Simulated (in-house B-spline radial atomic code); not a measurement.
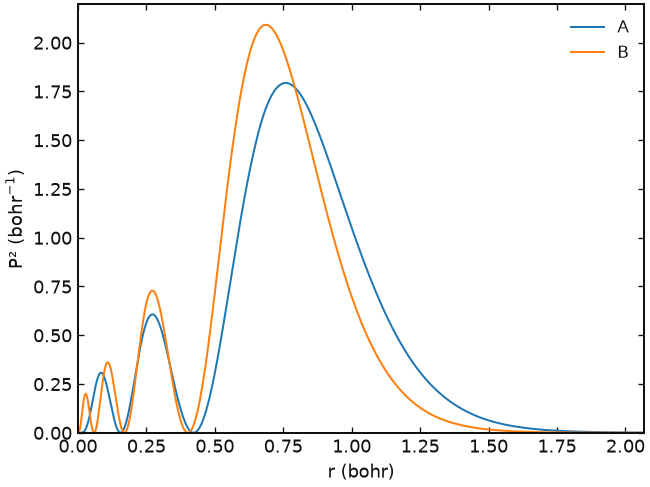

The uranium ion U¹⁹⁺ in the configuration [Xe] 4f14 5d5 (high spin). All numbers are computed, not measured: scalar-relativistic (spin-free one-electron X2C) LDA (Slater, VWN5), spin-polarised, spherical fractional occupations, Fermi nucleus, basis-set limit (an in-house B-spline radial code). Radial functions and radii carry no picture-change correction.

```
Z = 92
electrons = 73.0
configuration = [Xe] 4f14 5d5
hamiltonian = x2c
method = lda,vwn
spin_polarised = True
nucleus = fermi
rms_radius = 5.8571
mass_number = 238
atomic_mass = 238.050786936
speed_of_light = 137.035999084
```

The plot shows the radial probability densities P² of 5p up and 5d up.

### Which curve belongs to which orbital?

A is 5d up; B is 5p up. 5p up: outer maximum at 0.686 bohr, ⟨r⟩ = 0.713 bohr, 3 nodes, eigenvalue −573.0 eV; 5d up: outer maximum at 0.759 bohr, ⟨r⟩ = 0.796 bohr, 2 nodes, eigenvalue −452.8 eV.

Cost: the calculation behind this took 0.27 s on one thread (processor not recorded).
